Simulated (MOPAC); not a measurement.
**A MOPAC job on InPH3F3 (SMILES [F][In-]([F])([F])[PH3+])**

Wanted: the vertical excitations of InPH3F3.

The calculation is run with MOPAC 23.2.5.

4 further runs of the same task are left out: 2 that didn't finish, 2 set aside as unsound or not needed.

### Step 1. The structure to begin with

InPH3F3: 8 atoms, total charge 0, spin state singlet. As SMILES, `[F][In-]([F])([F])[PH3+]`. The shape comes from GFN2-xTB, which is rough for such elements, and wasn't checked as a minimum.

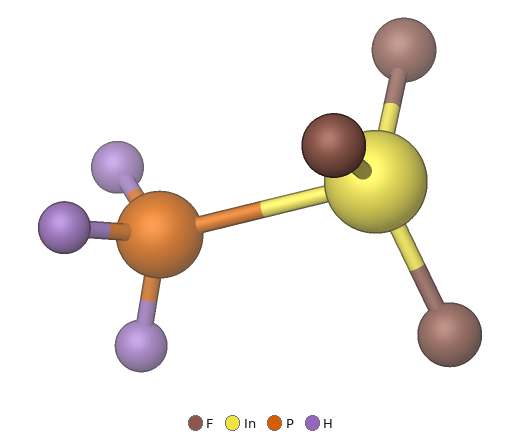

The structure, seen from a chosen angle (fluorine brown, indium yellow, phosphorus orange, hydrogen purple).

### Step 2. The input as written

Input file job.mop:

```
C.I.=(30,2) SCFCRT=0.01 FIELD=(0,0,0.05) ITRY=67 MECI 1SCF EPS=46.8 PM6 THREADS=1 AUX(PRECISION=6)
PM6 excited

F     -0.439020 +1    -2.251040 +1     1.314890 +1
In     0.646420 +1    -1.346190 +1    -0.049560 +1
F      2.444730 +1    -0.716660 +1     0.445330 +1
F      0.272680 +1    -1.729850 +1    -1.941440 +1
P     -0.529200 +1     1.067560 +1     0.044250 +1
H     -1.566610 +1     1.281490 +1     0.931060 +1
H     -1.107820 +1     1.554140 +1    -1.112310 +1
H      0.278800 +1     2.140560 +1     0.367780 +1
```

Launch:

```bash
mopac job.mop
```

job.out:

```text
MOPAC v23.2.5
PM6 CALCULATION RESULTS

 *  PM6        - The PM6 Hamiltonian to be used
 *  FIELD      - AN EXTERNAL ELECTRIC FIELD IS TO BE USED
 *  C.I.=(N,M) - 2 DOUBLY FILLED LEVELS USED IN A C.I. INVOLVING 30 M.O.'S
 *  EPS=46.8   - USE COSMO IMPLICIT SOLVATION MODEL
 *  1SCF       - DO 1 SCF AND THEN STOP
 *  THREADS=1  - MULTI-THREADING NOT USED
 *  SCFCRT     - DEFAULT SCF CRITERION REPLACED BY   0.100E-01
 *  ITRY=      - DO A MAXIMUM OF    67 ITERATIONS FOR SCF
 *  AUX        - OUTPUT AUXILIARY INFORMATION
 *  MECI       - M.E.C.I. WORKING TO BE PRINTED
 *
 *      Maximum size of open space = 29 M.O.s
 *      Size requested: 30
 *

          Maximum size of open space = 29 M.O.s
 *
 *  Errors detected in keywords.  Job stopped here to avoid wasting time.
 *

 *                                                                            *
 *     Error and normal termination messages reported in this calculation     *
 *                                                                            *
 * Maximum size of open space = 29 M.O.s                                      *
 * JOB ENDED NORMALLY                                                         *
 *                                                                            *

 TOTAL JOB TIME:             0.00 SECONDS

 == MOPAC DONE ==
```

Wall time 0.02 s (1 thread of Intel Xeon 6975P-C (Granite Rapids), shared host).

### Step 3. Diagnosis

The input was rejected.

The log says `Maximum size of open space = 29 M.O.s`. The cause is that the space asked for is larger than the program or the molecule allows.
